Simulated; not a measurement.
A series of calculations on SiH4OF2

## 1. Relaxation

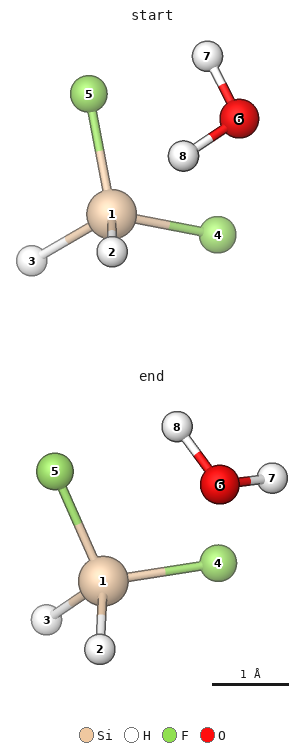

The structure of SiH4OF2 before (top) and after (bottom) a relaxation, at one scale.

A ball-and-stick model, seen from a free direction.

The run was meant to prepare an end point of a later path (reaction) calculation, from a guessed geometry; whether the relaxed structure still is that end point isn't judged here.

Computed with RKS B3LYP/def2-SVP. (no spin polarisation; force threshold 0.03 eV/Å; at most 50 steps)

What changed between the two?

Answer. Over 19 accepted moves (22 points after the start) the energy falls by 0.213 eV. The largest force component goes from 0.82 to 0.011 eV/Å. The line search rejected the trial steps at points 5, 15, 20 of the run, counted from 0. The forces were under the threshold at step 19 (counted from 0), but the run went on from there. H8 moves most after the best rigid fit: 1.26 Å. Largest moves by element: H 1.26 Å, F 0.63 Å, O 0.34 Å, Si 0.15 Å. Among the contacts that change: O6–H8 0.984 → 0.968 Å, Si1–F4 1.610 → 1.625 Å, Si1–H2 1.467 → 1.472 Å. Bond angles that change, for instance: H2–Si1–F5 108.4° → 111.6°.

## 2. Relaxation

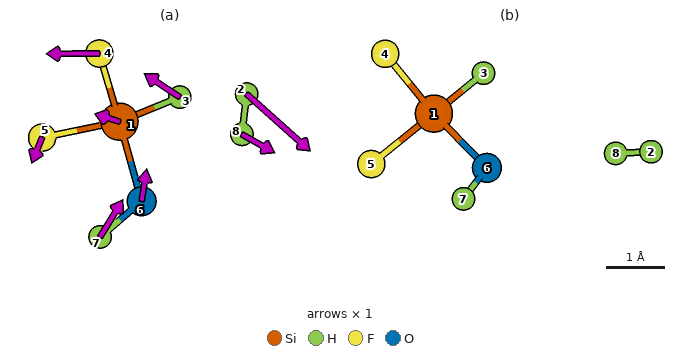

The structure of SiH$_{4}$OF$_{2}$ before (left) and after (right) a relaxation, at one scale. The purple arrows give the displacements, at their true length.

The picture is a ball-and-stick view, seen at a tilt.

The run was meant to prepare an end point of a later path (reaction) calculation, from a guessed geometry; whether the relaxed structure still is that end point isn't judged here.

Level of theory: RKS B3LYP/def2-SVP.

The input:
```yaml
crystal:
  periodic: [false, false, false]
  atoms:
    - { symbol: Si, position_ang: [-0.433865, -0.216236, -0.323505] }
    - { symbol: H, position_ang: [0.055543, 0.802936, 2.093002] }
    - { symbol: H, position_ang: [0.83265, -0.750399, 0.177837] }
    - { symbol: F, position_ang: [-0.31455, 1.377887, -0.521515] }
    - { symbol: F, position_ang: [-0.726383, -0.822466, -1.794392] }
    - { symbol: O, position_ang: [-1.723127, -0.607111, 0.648507] }
    - { symbol: H, position_ang: [-2.53716, -0.833909, 0.181318] }
    - { symbol: H, position_ang: [-0.537708, 0.419597, 2.215948] }
basis:
  gaussian: { orbitals: def2-SVP }
hamiltonian:
  xc: b3lyp
relax:
  f_tol: 0.03
  max_steps: 50
```

Launched with:
```bash
dft run input.yaml --threads 1 --pin off --max-ram 2048MiB --backend cpu --events-out ev --progress --plain --runs-dir out
```

Q: What changed between the two?

A: H2 moves most after the best rigid fit: 1.75 Å. By element the largest moves are H 1.75 Å, F 1.06 Å, O 0.62 Å, Si 0.57 Å. Some distances before and after: H2–H8 0.717 → 0.761 Å, Si1–O6 1.661 → 1.639 Å. Bond angles that change, for instance: Si1–O6–H7 115.2° → 120.1°, H3–Si1–O6 112.7° → 108.8°, F5–Si1–O6 107.7° → 110.7°. Among other motions, groups turn about Si1–O6 by about 40°. The energy falls by 0.214 eV in 21 accepted moves (23 points after the start). Largest force component: 1.5 eV/Å at the start, 0.014 eV/Å at the end. The line search rejected the trial steps at points 4, 9 of the run, counted from 0. The forces were under the threshold at step 19 (counted from 0), but the run went on from there.

Limits of the set-up: the start holds two separate molecules, 2.2 Å apart at their closest, whose relative position is a soft coordinate and is computed without a dispersion correction.

## 3. Path

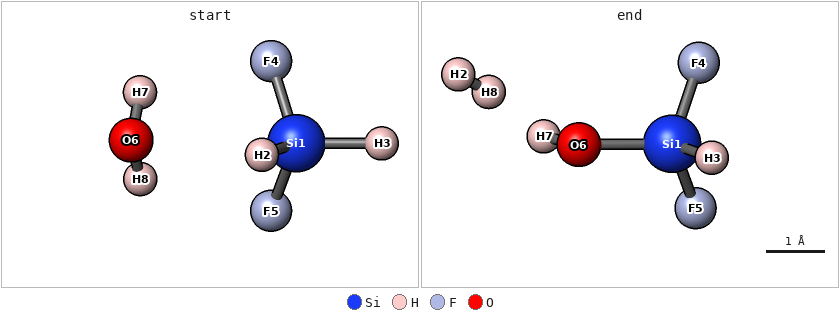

The two relaxed end points of a path for SiH4OF2, made up at the start of SiH$_{2}$F$_{2}$ and H2O. Style: ball-and-stick. Shown from a free direction.

Computed with RKS B3LYP/def2-SVP.

Run with 7 movable images; climbing image; force threshold 0.05 eV/Å; iteration limit 60.

Start:
```xyz
8

Si    0.3590    0.0280    0.0104
H     0.5745    0.5007    1.3873
H     1.5970    0.0176   -0.8027
F    -0.6965    0.9693   -0.7893
F    -0.2099   -1.4939   -0.0181
O    -2.2195   -0.0767    1.3190
H    -2.5436    0.4213    0.5546
H    -2.2457   -0.9959    1.0160
```

End:
```xyz
8

Si   -0.1742   -0.3059   -0.8233
H    -1.1645    0.7811    3.5923
H     1.2246   -0.4045   -0.3997
F    -0.4374    1.0847   -1.5984
F    -0.5274   -1.4619   -1.8922
O    -1.1352   -0.4269    0.4985
H    -2.0950   -0.3836    0.4045
H    -1.0754    0.4874    2.8954
```

Predict the minimum-energy path and its barrier.

Answer. Forward barrier 1.51 eV, backward barrier 2.26 eV, with image 4 at the top; the reaction energy is −0.75 eV. Breaking: O6–H8 (0.97 → 1.13 at the top → 2.57 Å), Si1–H2 (1.47 → 1.72 at the top → 4.65 Å). Forming: H2–H8 (3.21 → 1.15 at the top → 0.76 Å), Si1–O6 (2.89 → 1.84 at the top → 1.64 Å). The band converged in 32 iterations. The largest component of the band force went from 32 to 0.041 eV/Å. The climbing image converged on the top of the path. Its vibrational analysis gives one imaginary mode (1310i cm⁻¹), as a transition state must have.

Energies of the converged images:

| image | path (Å) | E (eV) |
| --- | --- | --- |
| 0 | 0.00 | 0.000 |
| 1 | 1.13 | 0.067 |
| 2 | 2.25 | 0.109 |
| 3 | 3.38 | 0.605 |
| 4 | 4.51 | 1.507 |
| 5 | 5.63 | -0.436 |
| 6 | 6.75 | -0.715 |
| 7 | 7.87 | -0.744 |
| 8 | 8.99 | -0.752 |

The geometry at the top of the path:

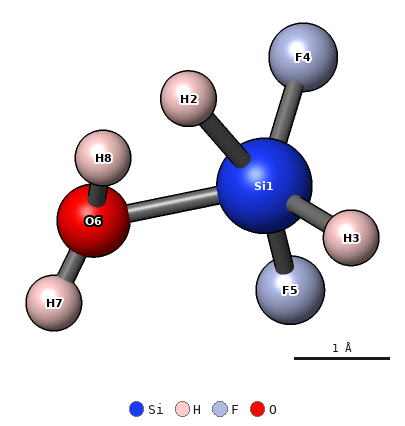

Limits of the set-up: the start holds two separate molecules, 2.3 Å apart at their closest, whose relative position is a soft coordinate and is computed without a dispersion correction.

Wall time of the runs: B3LYP/def2-SVP relaxation (2 runs, 8 atoms), 63 s each; B3LYP/def2-SVP vibrational analysis, 87 s; B3LYP/def2-SVP path search (8 atoms), 9 min. They ran on one thread of Arm Neoverse V1. This isn't a like-for-like benchmark. The hosts were shared, and the program was a development build.
